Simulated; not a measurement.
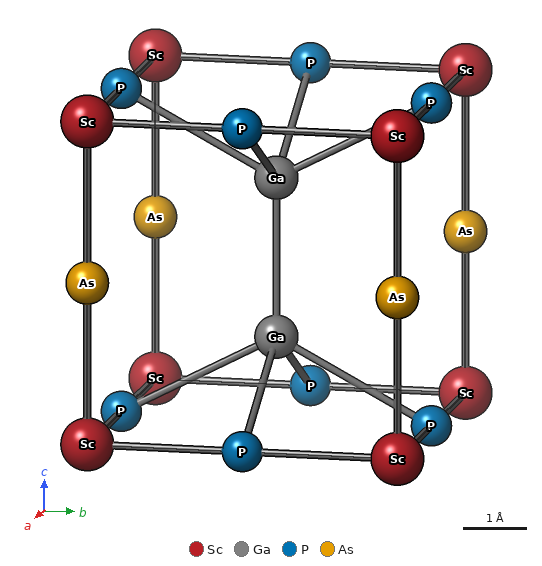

The image is a ball-and-stick drawing of a crystal, viewed slightly off an axis. The lines enclose the conventional unit cell; boundary atoms appear with their images. Cell: a = 5.06 Å, b = 5.06 Å, c = 5.27 Å, α = 90.00°, β = 90.00°, γ = 90.00°.

The initial geometry was a random cell made by a generator, so it need not be a real form of the compound. Earlier steps of the study, as a rule a relaxation of our own, may have changed the cell and positions, so they can lie some per cent off the listed ones. An electronic-structure calculation with the program was run on it.

Q: Explain the picture.

A: The stoichiometry is ScGa2AsP2. It belongs to space group P4/mmm (No. 123) and has a primitive tetragonal lattice. Content of the cell: 1 Sc, 2 Ga, 1 As, 2 P (Z = 1). The coordination shell of Sc holds four P and two As in an octahedral arrangement (about 2.5 Å to P, 2.6 Å to As). Ga bonds to four P and two Ga (about 2.9 Å to P, 2.6 to 2.7 Å to Ga). P bonds to four Ga and two Sc (about 2.9 Å to Ga, 2.5 Å to Sc). Each As atom has two Sc in a linear arrangement at about 2.6 Å around it. The bonds build a three-dimensional framework.

Level of theory: DFT PBE, scalar-relativistic, plane waves, PAW. Settings were a kinetic-energy cutoff of 420 eV, an 8×8×8 k-point grid, Gaussian smearing of 0.1 eV, no spin polarisation.

Q: Does it come out as a metal, or with a gap?

A: A metal: bands cross the Fermi level.

Q: Give the Bader charge of each element.

A: Sc +1.54 e; Ga +0.42 e; As -0.55 e; P -0.92 e.

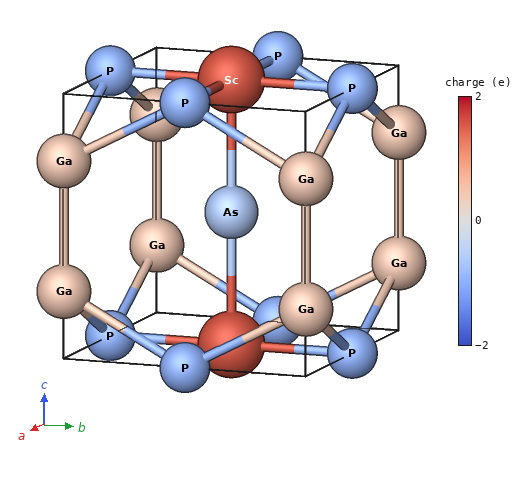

The atoms coloured by those charges. The run's cell of 6 atoms is drawn, so axes and origin can differ from the first picture.

Q: Do the forces and the stress vanish for this geometry?

A: Yes. All forces vanish to within 0.01 eV/Å. The pressure is 0.0 GPa, close to zero.

Cost: the PBE single point behind this (6 atoms in its input) took 4.3 min (wall time) on one thread of Intel Xeon at 2.5 GHz (Skylake/Cascade Lake), with a peak memory of 0.8 GiB. Command: `dft run input.yaml --threads 1 --pin off --max-ram 2560MiB --backend cpu --events-out ev --progress --plain --runs-dir out`. The host was shared, so the time is rough. The program was a development build.
